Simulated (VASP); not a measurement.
# zigzag Ti chain, bond 2.395 A: fixed spin moments, part 2 of 5

What does it cost to change the moment of zigzag Ti chain, bond 2.395 A?

VASP 6.6.1, plane waves and PAW; the level of theory is named at each step.

So far: The structure; Free moment.

## Step 3: Fixed spin moment, fixed moment 0

This step: PBE, DFT+U (Ti d 5 eV), zero-moment start; plane waves and PAW (Ti) (VASP 6.6.1).

NUPDOWN fixes the difference of up and down electrons.

Contents of INCAR:

```
SYSTEM = Ti
PREC = Normal
ENCUT = 350
EDIFF = 1E-06
NELM = 150
ISMEAR = 1
SIGMA = 0.1
LREAL = .FALSE.
ALGO = Normal
GGA = PE
NBANDS = 11
ISPIN = 2
MAGMOM = 0 0
LDAU = .TRUE.
LDAUTYPE = 2
LDAUL = 2
LDAUU = 5
LDAUJ = 0
LDAUPRINT = 1
LASPH = .TRUE.
LMAXMIX = 4
LORBIT = 11
LWAVE = .FALSE.
LCHARG = .FALSE.
KPAR = 2
AMIX = 0.2
BMIX = 1E-04
AMIX_MAG = 0.8
BMIX_MAG = 1E-04
NUPDOWN = 0
```

Contents of POSCAR:

```
Ti
1.0
   12.0000000000      0.0000000000      0.0000000000
    0.0000000000     12.0000000000      0.0000000000
    0.0000000000      0.0000000000      2.8740000000
Ti
2
Direct
    0.4201666667      0.5000000000      0.0000000000
    0.5798333333      0.5000000000      0.5000000000
```

Contents of KPOINTS:

```
Automatic mesh
0
Gamma
1 1 21
0 0 0
```

Potentials, in the order of the species: Ti (PBE family, release 64).

On the command line:

```bash
$ mpirun -np 2 vasp_std
```

The log of the run:

```text
[... set-up lines as in an earlier step ...]
 entering main loop
       N       E                     dE             d eps       ncg     rms          rms(c)
DAV:   1     0.239628094257E+02    0.23963E+02   -0.15866E+03   484   0.322E+02
DAV:   2    -0.153301735469E+01   -0.25496E+02   -0.21834E+02   689   0.615E+01
DAV:   3    -0.346863584795E+01   -0.19356E+01   -0.18475E+01   687   0.196E+01
DAV:   4    -0.351852735638E+01   -0.49892E-01   -0.49682E-01   731   0.327E+00
DAV:   5    -0.351889958378E+01   -0.37223E-03   -0.37198E-03   711   0.234E-01    0.108E+01
DAV:   6    -0.248831850354E+01    0.10306E+01   -0.13024E+00   517   0.694E+00    0.705E+00
DAV:   7    -0.191481833453E+01    0.57350E+00   -0.33292E+00   605   0.125E+01    0.130E+00
DAV:   8    -0.192137963221E+01   -0.65613E-02   -0.10771E-01   681   0.161E+00    0.919E-01
DAV:   9    -0.194769026521E+01   -0.26311E-01   -0.52331E-02   639   0.773E-01    0.374E-01
DAV:  10    -0.195538819890E+01   -0.76979E-02   -0.45848E-03   757   0.266E-01    0.244E-01
DAV:  11    -0.196124428142E+01   -0.58561E-02   -0.73776E-03   604   0.378E-01    0.848E-02
DAV:  12    -0.196136083553E+01   -0.11655E-03   -0.14065E-03   652   0.121E-01    0.752E-02
DAV:  13    -0.196181689565E+01   -0.45606E-03   -0.16626E-03   711   0.162E-01    0.440E-02
DAV:  14    -0.196194510197E+01   -0.12821E-03   -0.65501E-04   709   0.798E-02    0.298E-02
DAV:  15    -0.196207842651E+01   -0.13332E-03   -0.47089E-04   622   0.532E-02    0.316E-02
DAV:  16    -0.196199391049E+01    0.84516E-04   -0.29562E-04   692   0.508E-02    0.293E-02
DAV:  17    -0.196199406675E+01   -0.15626E-06   -0.58970E-04   661   0.594E-02    0.239E-02
DAV:  18    -0.196202582111E+01   -0.31754E-04   -0.39014E-04   635   0.464E-02    0.183E-02
DAV:  19    -0.196211417307E+01   -0.88352E-04   -0.18048E-03   630   0.112E-01    0.101E-02
DAV:  20    -0.196211510796E+01   -0.93489E-06   -0.24018E-05   514   0.400E-02    0.745E-03
DAV:  21    -0.196212277798E+01   -0.76700E-05   -0.11473E-04   679   0.296E-02    0.460E-03
DAV:  22    -0.196212452303E+01   -0.17450E-05   -0.54811E-06   595   0.113E-02    0.307E-03
DAV:  23    -0.196212612034E+01   -0.15973E-05   -0.11849E-05   604   0.927E-03    0.241E-03
DAV:  24    -0.196212690279E+01   -0.78245E-06   -0.39726E-06   375   0.636E-03
   1 F= -.19621269E+01 E0= -.19624272E+01  d E =0.900854E-03  mag=    -0.0000
```

The job ended after 54 s (2 MPI ranks of AMD EPYC 7R43, shared host; peak memory 0.46 GiB).

Parts of OUTCAR (step 3):

```text
 Found     11 irreducible k-points:

   k-points           NKPTS =     11   k-points in BZ     NKDIM =     11   number of bands    NBANDS=     11

   NELECT =       8.0000    total number of electrons

atom =   1  type =  1  l = 2

 onsite density matrix

spin component  1

  0.2232  0.0000  0.0000  0.0000  0.0000
  0.0000  0.2726  0.0000  0.0000  0.0000
  0.0000  0.0000  0.2317  0.0000 -0.1269
  0.0000  0.0000  0.0000  0.3246  0.0000
  0.0000  0.0000 -0.1269  0.0000  0.0990

spin component  2

  0.2249  0.0000  0.0000  0.0000  0.0000
  0.0000  0.2712  0.0000  0.0000  0.0000
  0.0000  0.0000  0.2317  0.0000 -0.1269
  0.0000  0.0000  0.0000  0.3251  0.0000
  0.0000  0.0000 -0.1269  0.0000  0.0990

 occupancies and eigenvectors

  o =  0.0221  v =  0.0000  0.0000 -0.5180  0.0000 -0.8554  0.0000  0.0000  0.0000  0.0000  0.0000      0.0000  0.0000  0.0000  0.0000  0.0000  0.0000  0.0000  0.0000  0.0000  0.0000
  o =  0.0222  v =  0.0000  0.0000  0.0000  0.0000  0.0000  0.0000  0.0000 -0.5179  0.0000 -0.8555      0.0000  0.0000  0.0000  0.0000  0.0000  0.0000  0.0000  0.0000  0.0000  0.0000
  o =  0.2232  v =  1.0000  0.0000  0.0000  0.0000  0.0000  0.0000  0.0000  0.0000  0.0000  0.0000      0.0000  0.0000  0.0000  0.0000  0.0000  0.0000  0.0000  0.0000  0.0000  0.0000
  o =  0.2249  v =  0.0000  0.0000  0.0000  0.0000  0.0000  1.0000  0.0000  0.0000  0.0000  0.0000      0.0000  0.0000  0.0000  0.0000  0.0000  0.0000  0.0000  0.0000  0.0000  0.0000
  o =  0.2712  v =  0.0000  0.0000  0.0000  0.0000  0.0000  0.0000  1.0000  0.0000  0.0000  0.0000      0.0000  0.0000  0.0000  0.0000  0.0000  0.0000  0.0000  0.0000  0.0000  0.0000
  o =  0.2726  v =  0.0000  1.0000  0.0000  0.0000  0.0000  0.0000  0.0000  0.0000  0.0000  0.0000      0.0000  0.0000  0.0000  0.0000  0.0000  0.0000  0.0000  0.0000  0.0000  0.0000
  o =  0.3085  v =  0.0000  0.0000  0.0000  0.0000  0.0000  0.0000  0.0000  0.8555  0.0000 -0.5179      0.0000  0.0000  0.0000  0.0000  0.0000  0.0000  0.0000  0.0000  0.0000  0.0000
  o =  0.3086  v =  0.0000  0.0000 -0.8554  0.0000  0.5180  0.0000  0.0000  0.0000  0.0000  0.0000      0.0000  0.0000  0.0000  0.0000  0.0000  0.0000  0.0000  0.0000  0.0000  0.0000
  o =  0.3246  v =  0.0000  0.0000  0.0000  1.0000  0.0000  0.0000  0.0000  0.0000  0.0000  0.0000      0.0000  0.0000  0.0000  0.0000  0.0000  0.0000  0.0000  0.0000  0.0000  0.0000
  o =  0.3251  v =  0.0000  0.0000  0.0000  0.0000  0.0000  0.0000  0.0000 -0.0000  1.0000  0.0000      0.0000  0.0000  0.0000  0.0000  0.0000  0.0000  0.0000  0.0000  0.0000  0.0000

atom =   2  type =  1  l = 2

 onsite density matrix

spin component  1

spin component  2

 occupancies and eigenvectors

  o =  0.0221  v =  0.0000  0.0000 -0.5180  0.0000 -0.8554  0.0000  0.0000  0.0000  0.0000  0.0000      0.0000  0.0000  0.0000  0.0000  0.0000  0.0000  0.0000  0.0000  0.0000  0.0000
  o =  0.0222  v =  0.0000  0.0000  0.0000  0.0000  0.0000  0.0000  0.0000 -0.5179  0.0000 -0.8555      0.0000  0.0000  0.0000  0.0000  0.0000  0.0000  0.0000  0.0000  0.0000  0.0000
  o =  0.2232  v =  1.0000  0.0000  0.0000  0.0000  0.0000  0.0000  0.0000  0.0000  0.0000  0.0000      0.0000  0.0000  0.0000  0.0000  0.0000  0.0000  0.0000  0.0000  0.0000  0.0000
  o =  0.2249  v =  0.0000  0.0000  0.0000  0.0000  0.0000  1.0000  0.0000  0.0000  0.0000  0.0000      0.0000  0.0000  0.0000  0.0000  0.0000  0.0000  0.0000  0.0000  0.0000  0.0000
  o =  0.2712  v =  0.0000  0.0000  0.0000  0.0000  0.0000  0.0000  1.0000  0.0000  0.0000  0.0000      0.0000  0.0000  0.0000  0.0000  0.0000  0.0000  0.0000  0.0000  0.0000  0.0000
  o =  0.2726  v =  0.0000  1.0000  0.0000  0.0000  0.0000  0.0000  0.0000  0.0000  0.0000  0.0000      0.0000  0.0000  0.0000  0.0000  0.0000  0.0000  0.0000  0.0000  0.0000  0.0000
  o =  0.3085  v =  0.0000  0.0000  0.0000  0.0000  0.0000  0.0000  0.0000 -0.8555  0.0000  0.5179      0.0000  0.0000  0.0000  0.0000  0.0000  0.0000  0.0000  0.0000  0.0000  0.0000
  o =  0.3086  v =  0.0000  0.0000  0.8554  0.0000 -0.5180  0.0000  0.0000  0.0000  0.0000  0.0000      0.0000  0.0000  0.0000  0.0000  0.0000  0.0000  0.0000  0.0000  0.0000  0.0000
  o =  0.3246  v =  0.0000  0.0000 -0.0000  1.0000  0.0000  0.0000  0.0000  0.0000  0.0000  0.0000      0.0000  0.0000  0.0000  0.0000  0.0000  0.0000  0.0000  0.0000  0.0000  0.0000
  o =  0.3251  v =  0.0000  0.0000  0.0000  0.0000  0.0000  0.0000  0.0000  0.0000  1.0000  0.0000      0.0000  0.0000  0.0000  0.0000  0.0000  0.0000  0.0000  0.0000  0.0000  0.0000

 E-fermi :  -2.9258

 spin component 1
 k-point     1 :       0.0000    0.0000    0.0000
  band No.  band energies     occupation
      1      -6.2637      1.00000
      2      -4.9900      1.00000
      3      -3.3986      1.00000
      4      -2.9554      0.72811
      5      -2.3518     -0.00000
      6      -2.1411     -0.00000
      7      -1.9707     -0.00000
      8      -1.7854     -0.00000
      9      -1.7363     -0.00000
    ...

 k-point     2 :       0.0000    0.0000    0.0476
  band No.  band energies     occupation
      1      -6.2102      1.00000
      2      -4.9356      1.00000
      3      -3.3990      1.00000
      4      -3.0154      1.00816
      5      -2.2777     -0.00000
      6      -2.1131     -0.00000
      7      -1.9535     -0.00000
      8      -1.8055     -0.00000
      9      -1.7524     -0.00000
    ...

 k-point     3 :       0.0000    0.0000    0.0952
  band No.  band energies     occupation
      1      -6.0513      1.00000
      2      -4.7749      1.00000
      3      -3.4017      1.00000
      4      -3.1473      1.00397
      5      -2.1004     -0.00000
      6      -2.0318     -0.00000
      7      -1.9723     -0.00000
      8      -1.9036     -0.00000
      9      -1.6553     -0.00000
    ...

 k-point     4 :       0.0000    0.0000    0.1429
  band No.  band energies     occupation
      1      -5.7929      1.00000
      2      -4.5153      1.00000
      3      -3.4107      1.00000
      4      -3.2962      1.00000
      5      -2.1855     -0.00000
      6      -1.9063     -0.00000
      7      -1.8662     -0.00000
      8      -1.8257     -0.00000
      9      -1.5086     -0.00000
    ...

  Total        4.7856007     -0.0005104      0.6096247      0.0000000      0.0000000      0.0000000
  in kB       18.5266878     -0.0019758      2.3600645      0.0000000      0.0000000      0.0000000
  external PRESSURE =       6.9615921 kB  Pullay stress =       0.0000000 kB

 POSITION                                       TOTAL-FORCE (eV/Angst)
 -----------------------------------------------------------------------------------
      5.04200      6.00000      0.00000        -2.472386      0.000000      0.000000
      6.95800      6.00000      1.43700         2.472386      0.000000      0.000000
 -----------------------------------------------------------------------------------
    total drift:                               -0.000000     -0.000000      0.000000

  FREE ENERGIE OF THE ION-ELECTRON SYSTEM (eV)
  ---------------------------------------------------
  free  energy   TOTEN  =        -1.9621269028 eV

  energy  without entropy=       -1.9630277564  energy(sigma->0) =       -1.96242719

 total charge
# of ion       s       p       d       tot
------------------------------------------
    1        0.618   0.380   2.281   3.280
    2        0.618   0.380   2.281   3.280
--------------------------------------------------
tot          1.237   0.760   4.562   6.559

 magnetization (x)
# of ion       s       p       d       tot
------------------------------------------
    1       -0.000   0.000  -0.001  -0.001
    2       -0.000   0.000  -0.001  -0.001
--------------------------------------------------
tot         -0.000   0.001  -0.002  -0.001

[... 8 parts as in an earlier step ...]

[... 9 further parts left out ...]
```

This step gave:

| Property | Result |
| --- | --- |
| electronic cycles | 24 |
| free energy (TOTEN) | -1.962 eV |
| energy at zero smearing | -1.962 eV |

Spin moment in the PAW sphere by atom:

```
atom  spin moment in the PAW sphere (μB)
 Ti1                             -0.0010
 Ti2                             -0.0010
```

Force by atom:

```
atom  x (eV/Å)  y (eV/Å)  z (eV/Å)  size
 Ti1     -2.47      0.00      0.00  2.47
 Ti2      2.47      0.00      0.00  2.47
```

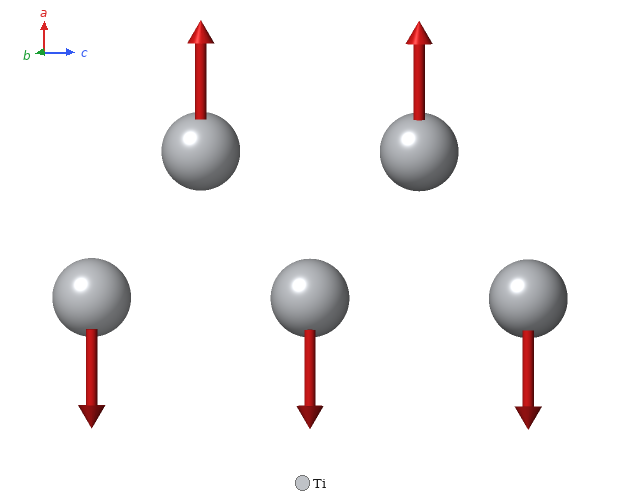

Force as arrows, the longest 2.47 eV/Å. 1×1×2 cells are drawn. Some periodic images of atoms are drawn too.

A spacing of under 0.3 eV between levels on this mesh is not given as a gap, since the run was smeared as a metal.

Energy at zero smearing: -1.96243 eV.

[end of part 2 of 5]

[Lines on the potential files, build, host, timing and source positions are cut from VASP's logs without a mark.]

[Logs are printed without paths, hosts, clocks, repeated set-up lines and the standing remarks that a program may print on its own settings, such as how far it seeks lower states.]

[Hosts, paths, dates, database ids (printed as entryN), source tags and the programs' standing remarks are cut or masked in the printed files.]

[Runs that stopped without an error message from VASP are left out.]

[In band tables of VASP the shares of atoms and orbitals are scaled to a sum of 1 inside the atoms' spheres.]
